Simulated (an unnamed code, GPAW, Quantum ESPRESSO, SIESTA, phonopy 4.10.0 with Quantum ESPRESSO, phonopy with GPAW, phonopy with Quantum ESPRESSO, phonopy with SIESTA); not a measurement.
# CrO2 (P-6m2): frozen phonons in the unit cell

Is this structure of CrO2 (P-6m2) stable at the zone centre, and do the programs agree?

Calculated with Quantum ESPRESSO 7.5; DFT LDA, scalar-relativistic, plane waves, PseudoDojo norm-conserving pseudopotentials (first level).

**1. Set-up**

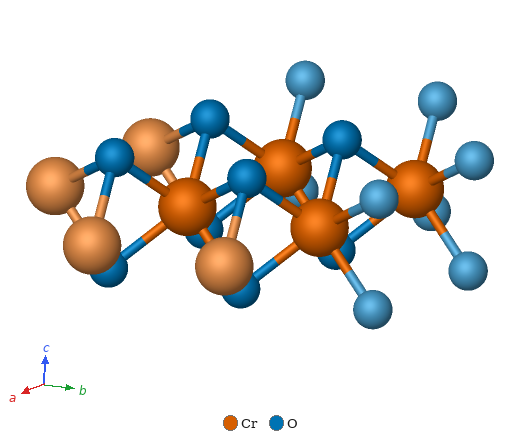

Start, viewed from a free direction; chromium orange, oxygen blue. 2×2×1 cells are drawn. Some periodic images of atoms are drawn too.

The cell holds 3 atoms: 1 Cr and 2 O. Cell: a = 2.720 Å, b = 2.720 Å, c = 20.000 Å, α = 90.0°, β = 90.0°, γ = 120.0°. Vacuum lies along c.

**2. A first look**

A cheap run with smearing and empty bands tells whether the crystal has a gap and keeps its moments, which sets the smearing width and the k meshes later on.

This step: DFT LDA, scalar-relativistic, plane waves, PAW; PAW set soft_1 (unnamed code).

Input file input.yaml:

```yaml
crystal:
  lattice:
    - [2.72, 0.0, 0.0]
    - [-1.36, 2.35559, 0.0]
    - [0.0, 0.0, 20.0]
  atoms:
    - { symbol: Cr, position: [0.333333, 0.666667, 0.5], spin: 2.0 }
    - { symbol: O, position: [0.666667, 0.333333, 0.56125] }
    - { symbol: O, position: [0.666667, 0.333333, 0.43875] }
kpoints:
  mp_grid: { grid: [9, 9, 1] }
hamiltonian:
  xc: lda
  pseudopotentials: { kind: paw, paw: { folder: soft_1 }, xc_functional: pbe }
scf:
  occupations: { method: gaussian, width: 0.1 }
output:
  forces: true
  stress: true
  eigenvalues: true
  populations: true
magnetization:
  spin_polarized: true
```

Command:

```
$ dft run input.yaml --threads 2 --pin off --max-ram 5120MiB --backend cpu --events-out ev --progress --plain --runs-dir out
```

Numbers of over 12 decimals in the logs are rounded to 6 here.

The log of the run:

```text
Warning: the atoms were moved onto the symmetric positions of the space group found under crystal.symmetry.tolerance 1.0e-5 (fractional; no operation is sought that the atoms, as they stand in a round, miss by more than twice it, and no atom is moved by as much as it), and the run uses the moved positions. Before a round's move an operation carried an atom to 3.63e-6 Å from where it should land, the largest such dist [...]
Engine: dft, aarch64-unknown-linux-gnu
Pseudopotentials: kind: paw
Pseudopotential: Cr, paw, valence charge 14, recommended cutoff 420 eV (normal), soft_1/Cr.paw
Pseudopotential: O, paw, valence charge 6, recommended cutoff 420 eV (normal), soft_1/O.paw
Functional definition: SPW92
  exchange = slater_x
  correlation = pw_c
Crystal: 3 atoms, lattice volume = 128.144 Å³
Basis set: ecut = 420 eV, 2521 PW (Γ)
[...]
atom   3  O     -0.00000000    -0.00000000     3.10431610
  max |Σ_I F_I| component: 8.33e-17 eV/Å
--- Stress (GPa, compression-positive) ---
       -9.137492       0.000000       0.000000
        0.000000      -9.137492       0.000000
        0.000000       0.000000      -9.501553
  P = ⅓ Tr σ = -9.2588 GPa (-92.588 kbar)
--- Band table (eV; the first three rows and the last of 24) ---
  k-point 0 ↑: bands = [... 9 lower, -6.5950, -6.5950, -6.1274, -3.8826, -2.5000, -2.5000, -2.4013, -2.4013, ... 1 higher]
  k-point 1 ↑: bands = [... 9 lower, -7.1028, -6.8059, -5.8539, -4.1234, -2.5728, -2.5336, -2.4947, -2.2144, ... 1 higher]
  k-point 2 ↑: bands = [... 9 lower, -7.2680, -7.1756, -5.8598, -4.7152, -2.7365, -2.5053, -2.3937, -1.8181, ... 1 higher]
  k-point 11 ↓: bands = [... 9 lower, -8.3217, -7.3835, -6.5442, -4.8235, -3.4073, -1.9928, -1.6263, -1.2442, ... 1 higher]
--- Löwdin populations: 3 sites ---
  site symbol       q [e]    m [muB]
     0     Cr     13.0145     0.0000
     1      O      6.4215    -0.0000
     2      O      6.4215    -0.0000
  spilling = 0.005478 (of n_electrons = 26.000000)
[key lines of the parts left out:]
SCF converged after 12 iterations
Magnetization: 0.0000 μB (13.0000 up, 13.0000 down)
Free energy (F): -4433.291175 eV
Fermi energy:    -3.651739 eV
```

It took 5.5 s on 2 threads of Arm Neoverse V2, shared host; peak memory 0.35 GiB.

Worked out from the results:

| Quantity | Value |
| --- | --- |
| gap on the k-mesh | 0.4753 eV |
| gap by spin | 0.4753, 0.4753 eV |
| area per atom | 2.136 Å² |

A gap of 0.48 eV opens on this mesh, so the crystal is taken as an insulator.

**3. The level's own cell, Quantum ESPRESSO LDA**

A level has its own equilibrium cell, which is sought here; levels that aren't relaxed below take the first one's cell. Plane waves with PseudoDojo NC potentials: the basis doesn't move with the atoms and converges with the cutoff.

This step: DFT LDA, scalar-relativistic, plane waves, PseudoDojo norm-conserving pseudopotentials (Quantum ESPRESSO 7.5).

Input file relax.py:

```python
import os
import numpy as np
from ase.io import read, write
from ase.calculators.espresso import Espresso, EspressoProfile
from ase.constraints import FixSymmetry
from ase.optimize import BFGS
from ase.filters import FrechetCellFilter

def calculator(label):
    return Espresso(profile=EspressoProfile(command='mpirun -n 2 pw.x -nk 2', pseudo_dir=os.path.abspath('pseudo')), directory=label,
                    pseudopotentials={'Cr': 'Cr.upf', 'O': 'O.upf'}, kpts=(12, 12, 1),
                    input_data=dict(ecutwfc=98.0, ecutrho=392.0, occupations='smearing', smearing='gaussian', degauss=0.002, conv_thr=1e-10,
                                    mixing_beta=0.7, electron_maxstep=200, tprnfor=True, tstress=True))

atoms = read('POSCAR')
atoms.set_constraint(FixSymmetry(atoms, symprec=1e-3))
atoms.calc = calculator('relax')
opt = BFGS(FrechetCellFilter(atoms, mask=[1, 1, 0, 0, 0, 1]), trajectory='relax.traj')
if not opt.run(fmax=0.002, steps=80):
    raise RuntimeError('relaxation not converged')
print('cell', atoms.cell.cellpar().round(4), 'volume per atom', round(atoms.get_volume() / len(atoms), 4))
```

Input file POSCAR:

```
Cr O 
 1.0000000000000000
     2.7200000000000002    0.0000000000000000    0.0000000000000000
    -1.3600000000000001    2.3555899999999999    0.0000000000000000
     0.0000000000000000    0.0000000000000000   20.0000000000000000
 Cr  O  
   1   2
Direct
  0.3333330000000000  0.6666670000000000  0.5000000000000000
  0.6666670000000000  0.3333330000000000  0.5612500000000001
  0.6666670000000000  0.3333330000000000  0.4387500000000000
```

Command:

```
$ python relax.py
```

The log of the run:

```text
[clock times left out]
Step          Energy          fmax
BFGS:    0    -3318.960584        3.121798
BFGS:    1    -3319.343516        1.971270
BFGS:    2    -3319.617963        1.717160
BFGS:    3    -3319.674368        0.666069
BFGS:    4    -3319.696158        0.526637
BFGS:    5    -3319.721425        0.039348
BFGS:    6    -3319.721468        0.005839
BFGS:    7    -3319.721469        0.000244
cell [  2.5663   2.5663  20.      90.      90.     120.    ] volume per atom 38.0242
```

Hardware: 2 MPI ranks.

Step by step:

| step | energy less that of the first step (eV) | largest force (eV/Å) | volume (Å³) |
| --- | --- | --- | --- |
| 1 | 0.0000 | 3.1218 | 128.14 |
| 2 | -0.3829 | 1.9592 | 125.20 |
| 3 | -0.6574 | 1.7172 | 117.48 |
| 4 | -0.7138 | 0.4141 | 118.48 |
| 5 | -0.7356 | 0.1976 | 117.38 |
| 6 | -0.7608 | 0.0393 | 114.10 |
| 7 | -0.7609 | 0.0058 | 114.08 |
| 8 | -0.7609 | 0.0000 | 114.07 |

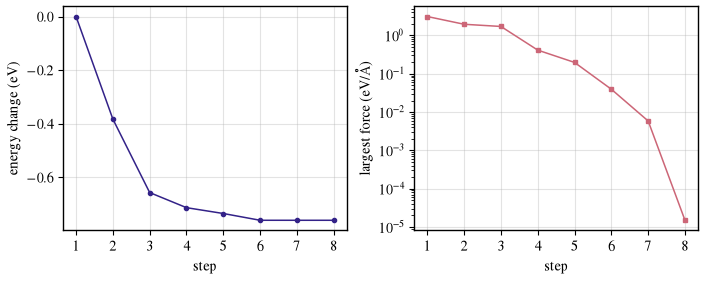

Energy and largest force along the relaxation.

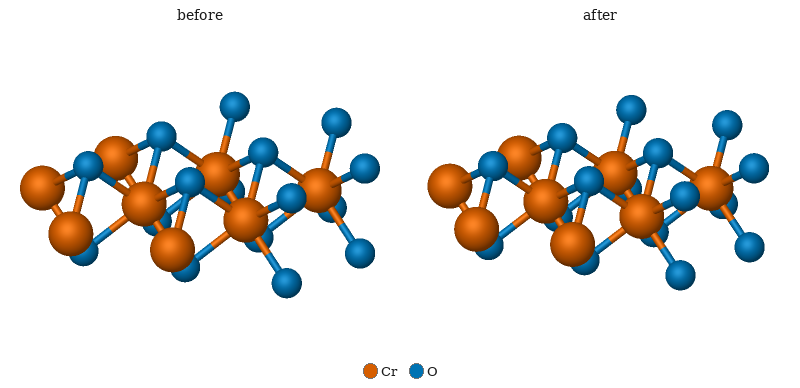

Before and after, at one scale.

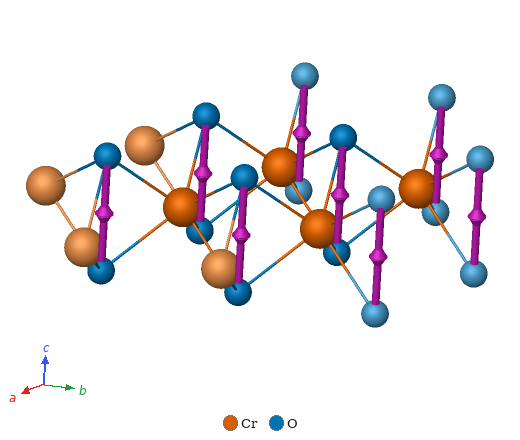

Displacements in the relaxation, exaggerated, measured against the changing cell; the longest in the cell stands for 0.09 Å. 2×2×1 cells are drawn. Some periodic images of atoms are drawn too.

| cell as run | before | after | change |
| --- | --- | --- | --- |
| a (Å) | 2.720 | 2.566 | -5.7 % |
| b (Å) | 2.720 | 2.566 | -5.7 % |

The atoms that moved most (Å, along periodic axes as changes of fractional coordinates times the final cell, across vacuum about the mean position):

| atom | dx | dy | dz | length |
| --- | --- | --- | --- | --- |
| O2 | 0.000 | 0.000 | -0.086 | 0.086 |
| O3 | 0.000 | 0.000 | 0.086 | 0.086 |

Final coordinates:

```
Cr O
1.0
     2.56632    0.00000    0.00000
    -1.28316    2.22250    0.00000
     0.00000    0.00000   20.00000
Cr O
1 2
Direct
  0.33333 0.66667 0.50000
  0.66667 0.33333 0.55693
  0.66667 0.33333 0.44307
```

Worked out from the results:

```
area per atom : 1.901 Å²
```

The cutoff is raised for this step, since the stress converges more slowly than the forces and a low one would shrink the cell.

**4. Displaced cells, Quantum ESPRESSO LDA (own cell)**

At the zone centre all cells move alike, so single atoms of the unit cell are moved, by 0.02 Å along the few directions that symmetry leaves unlike. In this tall cell the chosen directions point almost along c, so the in-plane shifts are only some thousandths of an Å and the in-plane and shear modes carry more noise.

Input file forces.py:

```python
import os
import numpy as np
from ase.io import read, write
from ase.calculators.espresso import Espresso, EspressoProfile
from glob import glob

def calculator(label):
    return Espresso(profile=EspressoProfile(command='mpirun -n 2 pw.x -nk 2', pseudo_dir=os.path.abspath('pseudo')), directory=label,
                    pseudopotentials={'Cr': 'Cr.upf', 'O': 'O.upf'}, kpts=(12, 12, 1),
                    input_data=dict(ecutwfc=86.0, ecutrho=344.0, occupations='smearing', smearing='gaussian', degauss=0.002, conv_thr=1e-10,
                                    mixing_beta=0.7, electron_maxstep=200, tprnfor=True, tstress=False))

forces = []
for name in sorted(glob('POSCAR-*')):
    atoms = read(name, format='vasp')
    atoms.calc = calculator(name.replace('POSCAR', 'disp'))
    forces.append(atoms.get_forces())
    print(name, 'energy', round(atoms.get_potential_energy(), 6), 'eV  largest force', round(float(abs(forces[-1]).max()), 5), 'eV/A', flush=True)
np.save('forces.npy', np.array(forces))
```

Input file POSCAR:

```
Cr O 
 1.0000000000000000
     2.5663188144282163    0.0000000000000000    0.0000000000000000
    -1.2831594072141081    2.2224972875047979    0.0000000000000000
     0.0000000000000000    0.0000000000000000   20.0000000000000000
 Cr  O  
   1   2
Direct
  0.3333333333333334  0.6666666666666667  0.5000000000000000
  0.6666666666666666  0.3333333333333334  0.5569347000000001
  0.6666666666666666  0.3333333333333334  0.4430653000000000
```

Input file displace.py:

```python
import phonopy
from phonopy.interface.calculator import read_crystal_structure, write_supercells_with_displacements

cell, info = read_crystal_structure('POSCAR', interface_mode='vasp')
ph = phonopy.Phonopy(cell, supercell_matrix=[1, 1, 1], primitive_matrix='P')
ph.generate_displacements(distance=0.02)
write_supercells_with_displacements('vasp', ph.supercell, ph.supercells_with_displacements)
ph.save('phonopy_disp.yaml')
print(len(ph.supercells_with_displacements), 'displaced supercells of', len(ph.supercell), 'atoms')
```

Command:

```
$ python displace.py
$ python forces.py
```

The log of the run:

```text
POSCAR-001 energy -3319.708851 eV  largest force 1.00058 eV/A
POSCAR-002 energy -3319.712938 eV  largest force 0.58913 eV/A
POSCAR-003 energy -3319.712743 eV  largest force 0.61824 eV/A
```

The largest force components lie between 0.59 and 1.0 eV/Å.

**5. Force constants by phonopy, Quantum ESPRESSO LDA (own cell)**

Forces over shifts give the constants, symmetry fills in the rest, and the drift of the forces is removed so that the acoustic modes vanish at Γ.

Input file phonons.py:

```python
import numpy as np
import phonopy

ph = phonopy.load('phonopy_disp.yaml', produce_fc=False, is_nac=False)
f = np.load('forces.npy')
ph.forces = f - f.mean(axis=1, keepdims=True)
ph.produce_force_constants()
ph.symmetrize_force_constants()
ph.run_qpoints([[0, 0, 0]])
print('THz', np.round(ph.qpoints.frequencies[0], 3))
ph.set_irreps([0, 0, 0], degeneracy_tolerance=0.05)
ph.show_irreps()
```

Command:

```
$ python phonons.py
```

The log of the run:

```text
THz [-0.     0.     0.    14.869 14.869 19.058 19.058 23.331 24.948]

-------------------------------
  Irreducible representations
-------------------------------
q-point: [0. 0. 0.]
Point group: -6m2
Point group at q-point: -6m2

Original rotation matrices:

     1         2         3         4         5         6
 --------  --------  --------  --------  --------  --------
  1  0  0  -1  1  0   0 -1  0   1  0  0  -1  1  0   0 -1  0
  0  1  0  -1  0  0   1 -1  0   0  1  0  -1  0  0   1 -1  0
  0  0  1   0  0 -1   0  0  1   0  0 -1   0  0  1   0  0 -1

     7         8         9        10        11        12
 --------  --------  --------  --------  --------  --------
  0 -1  0   1  0  0  -1  1  0   0 -1  0   1  0  0  -1  1  0
 -1  0  0   1 -1  0   0  1  0  -1  0  0   1 -1  0   0  1  0
  0  0 -1   0  0  1   0  0 -1   0  0  1   0  0 -1   0  0  1

Transformation matrix:

 1.000  0.000  0.000
 0.000  1.000  0.000
 0.000  0.000  1.000

Rotation matrices after transformation matrix:

     E        S3        C3        sgh       C3        S3
 --------  --------  --------  --------  --------  --------
  1  0  0  -1  1  0   0 -1  0   1  0  0  -1  1  0   0 -1  0
  0  1  0  -1  0  0   1 -1  0   0  1  0  -1  0  0   1 -1  0
  0  0  1   0  0 -1   0  0  1   0  0 -1   0  0  1   0  0 -1

    C'2       sgv       C'2       sgv       C'2       sgv
 --------  --------  --------  --------  --------  --------
  0 -1  0   1  0  0  -1  1  0   0 -1  0   1  0  0  -1  1  0
 -1  0  0   1 -1  0   0  1  0  -1  0  0   1 -1  0   0  1  0
  0  0 -1   0  0  1   0  0 -1   0  0  1   0  0 -1   0  0  1

Character table:

  1 (  -0.000): Not found. Try adjusting tolerance value in IRREPS.
    ( 3,   0.0) ( 2, 180.0) ( 0,   0.0) ( 1,   0.0) ( 0,   0.0) ( 2, 180.0)
    ( 1, 180.0) ( 1,   0.0) ( 1, 180.0) ( 1,   0.0) ( 1, 180.0) ( 1,   0.0)

  4 (  14.869): E''
    ( 2,   0.0) ( 1,   0.0) ( 1, 180.0) ( 2, 180.0) ( 1, 180.0) ( 1,   0.0)
    ( 0,   0.0) ( 0,   0.0) ( 0,   0.0) ( 0,   0.0) ( 0,   0.0) ( 0,   0.0)

  6 (  19.058): E'
    ( 2,   0.0) ( 1, 180.0) ( 1, 180.0) ( 2,   0.0) ( 1, 180.0) ( 1, 180.0)
    ( 0,   0.0) ( 0,   0.0) ( 0,   0.0) ( 0,   0.0) ( 0,   0.0) ( 0,   0.0)

  8 (  23.331): A1'
    ( 1,   0.0) ( 1,   0.0) ( 1,   0.0) ( 1,   0.0) ( 1,   0.0) ( 1,   0.0)
    ( 1,   0.0) ( 1,   0.0) ( 1,   0.0) ( 1,   0.0) ( 1,   0.0) ( 1,   0.0)

  9 (  24.948): A2''
    ( 1,   0.0) ( 1, 180.0) ( 1,   0.0) ( 1, 180.0) ( 1,   0.0) ( 1, 180.0)
    ( 1, 180.0) ( 1,   0.0) ( 1, 180.0) ( 1,   0.0) ( 1, 180.0) ( 1,   0.0)
```

Worked out from the results:

```yaml
highest_optical_zone_centre_mode_no_lo_to_term: 832.2 cm⁻¹
lowest_optical_zone_centre_mode: 496.0 cm⁻¹
```

No LO-TO term; unit eigenvectors of the mass-weighted matrix. Modes at Γ, with each element's share of the kinetic energy:

| mode | frequency (cm⁻¹) | Cr % | O % |
| --- | --- | --- | --- |
| 1 | 0.0 | 62 | 38 |
| 2 | 0.0 | 62 | 38 |
| 3 | 0.0 | 62 | 38 |
| 4 | 496.0 | 0 | 100 |
| 5 | 496.0 | 0 | 100 |
| 6 | 635.7 | 38 | 62 |
| 7 | 635.7 | 38 | 62 |
| 8 | 778.2 | 0 | 100 |
| 9 | 832.2 | 38 | 62 |

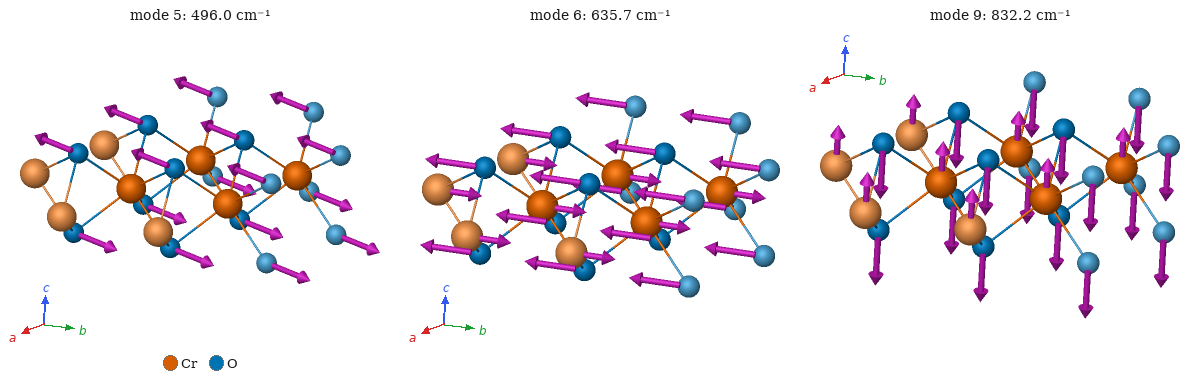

Displacement patterns of modes 5, 6 and 9 at Γ; arrows are exaggerated. 2×2×1 cells are drawn. Some periodic images of atoms are drawn too.

The lowest optical mode at Γ lies at 496 cm⁻¹.

**6. Relaxing the cell, GPAW LDA**

A level has its own equilibrium cell, which is sought here; levels that aren't relaxed below take the first one's cell. Plane waves don't move with the atoms and converge with the cutoff; the PAW setups add fixed atomic parts.

This step: DFT LDA, scalar-relativistic, plane waves, GPAW PAW setups (GPAW 26.7.0).

Input file relax.py:

```python
import os
import numpy as np
from ase.io import read, write
from gpaw import GPAW, PW, FermiDirac
from ase.constraints import FixSymmetry
from ase.optimize import BFGS
from ase.filters import FrechetCellFilter

def calculator(label):
    return GPAW(mode=PW(850), xc='LDA', kpts={'size': (15, 15, 1), 'gamma': True}, occupations=FermiDirac(0.01),
                convergence={'forces': 1e-4, 'density': 1e-7}, maxiter=200, txt=label + '.txt')

atoms = read('POSCAR')
atoms.set_constraint(FixSymmetry(atoms, symprec=1e-3))
atoms.calc = calculator('relax')
opt = BFGS(FrechetCellFilter(atoms, mask=[1, 1, 0, 0, 0, 1]), trajectory='relax.traj')
if not opt.run(fmax=0.002, steps=80):
    raise RuntimeError('relaxation not converged')
print('cell', atoms.cell.cellpar().round(4), 'volume per atom', round(atoms.get_volume() / len(atoms), 4))
```

POSCAR is that of step 4.

Command:

```
$ mpirun -n 2 gpaw python relax.py
```

The log of the run:

```text
[clock times left out]
Step          Energy          fmax
BFGS:    0      -27.773732        0.429376
BFGS:    1      -27.778696        0.178186
BFGS:    2      -27.780117        0.044008
BFGS:    3      -27.780198        0.031743
BFGS:    4      -27.780343        0.012636
BFGS:    5      -27.780354        0.002923
BFGS:    6      -27.780355        0.000104
cell [  2.5752   2.5752  20.      90.      90.     120.    ] volume per atom 38.2882
cell [  2.5752   2.5752  20.      90.      90.     120.    ] volume per atom 38.2882
```

The steps of the relaxation:

| step | energy less that of the first step (eV) | largest force (eV/Å) | volume (Å³) |
| --- | --- | --- | --- |
| 1 | 0.0000 | 0.4294 | 114.07 |
| 2 | -0.0050 | 0.1782 | 114.32 |
| 3 | -0.0064 | 0.0174 | 114.59 |
| 4 | -0.0065 | 0.0232 | 114.65 |
| 5 | -0.0066 | 0.0126 | 114.85 |
| 6 | -0.0066 | 0.0029 | 114.87 |
| 7 | -0.0066 | 0.0001 | 114.86 |

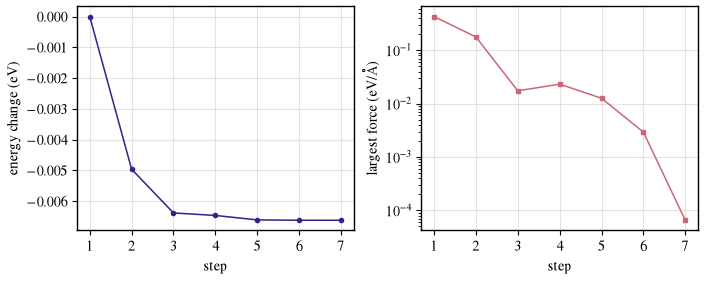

Energy and largest force along the relaxation.

| cell as run | before | after | change |
| --- | --- | --- | --- |
| a (Å) | 2.566 | 2.575 | +0.3 % |
| b (Å) | 2.566 | 2.575 | +0.3 % |

Final coordinates:

```xyz
3
Lattice="2.5752 0.0000 0.0000 -1.2876 2.2302 0.0000 0.0000 0.0000 20.0000" Properties=species:S:1:pos:R:3
Cr    0.0000    1.4868   10.0000
O     1.2876    0.7434   11.1483
O     1.2876    0.7434    8.8517
```

Numbers from this step:

```yaml
area_per_atom: 1.914 Å²
```

The cutoff is raised for this step, since the stress converges more slowly than the forces and a low one would shrink the cell.

**7. Displaced cells, GPAW LDA (own cell)**

In this tall cell the chosen directions point almost along c, so the in-plane shifts are only some thousandths of an Å and the in-plane and shear modes carry more noise.

Input file forces.py:

```python
import os
import numpy as np
from ase.io import read, write
from gpaw import GPAW, PW, FermiDirac
from glob import glob
from ase.parallel import parprint, world

def calculator(label):
    return GPAW(mode=PW(650), xc='LDA', kpts={'size': (15, 15, 1), 'gamma': True}, occupations=FermiDirac(0.01),
                convergence={'forces': 1e-4, 'density': 1e-7}, maxiter=200, txt=label + '.txt')

forces = []
for name in sorted(glob('POSCAR-*')):
    atoms = read(name, format='vasp')
    atoms.calc = calculator(name.replace('POSCAR', 'disp'))
    forces.append(atoms.get_forces())
    parprint(name, 'energy', round(atoms.get_potential_energy(), 6), 'eV  largest force', round(float(abs(forces[-1]).max()), 5), 'eV/A', flush=True)
if world.rank == 0:
    np.save('forces.npy', np.array(forces))
```

Input file POSCAR:

```
Cr O 
 1.0000000000000000
     2.5752107579111385    0.0000000000000000    0.0000000000000000
    -1.2876053789555690    2.2301979364500237    0.0000000000000000
     0.0000000000000000    0.0000000000000000   20.0000000000000000
 Cr  O  
   1   2
Direct
  0.3333333333333333  0.6666666666666666  0.5000000000000000
  0.6666666666666666  0.3333333333333333  0.5574148000000000
  0.6666666666666666  0.3333333333333333  0.4425852000000000
```

displace.py is that of step 4.

Command:

```
$ python displace.py
$ mpirun -n 2 gpaw python forces.py
```

The log of the run:

```text
POSCAR-001 energy -27.683117 eV  largest force 1.01061 eV/A
POSCAR-002 energy -27.687561 eV  largest force 0.5794 eV/A
POSCAR-003 energy -27.686707 eV  largest force 0.64203 eV/A
```

Worked out from the results:

| Quantity | Value |
| --- | --- |
| net force left over, by displaced cell | 1.00e-4, 0.00622, 0.00573 eV/Å |

The largest force components lie between 0.58 and 1.0 eV/Å. The forces are taken at 650 eV, well under the cutoff of the relaxation, so they carry a larger basis error.

(Part 1 of 2 ends here.)

[Host names and launcher messages were left out of these logs when they were recorded.]

[Logs are printed without paths, hosts, clocks, repeated set-up lines and the standing remarks that a program may print on its own settings, such as how far it seeks lower states.]

[Hosts, paths, dates, database ids (printed as entryN), source tags and the programs' standing remarks are cut or masked in the printed files.]
